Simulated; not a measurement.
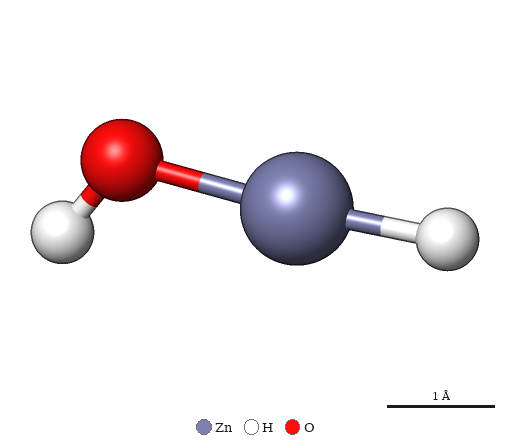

A ball-and-stick model of a molecule. Every bond is drawn as one stick, whatever its order.

The computed structure is the end point of a PBE0-D4/def2-TZVP optimisation.

Count the atoms of each element.

Answer. H2OZn, 4 atoms: 2 hydrogen, 1 oxygen and 1 zinc.

Count the bonded pairs by element.

Answer. 1 Zn–H, 1 O–Zn, 1 O–H. Sticks follow a distance rule.

Timing: the PBE0-D4/def2-TZVP relaxation behind this (4 atoms in its input) took 2.8 s of wall time on 8 threads of Arm Neoverse V1. The host was shared, so the time is rough. The program was a development build.
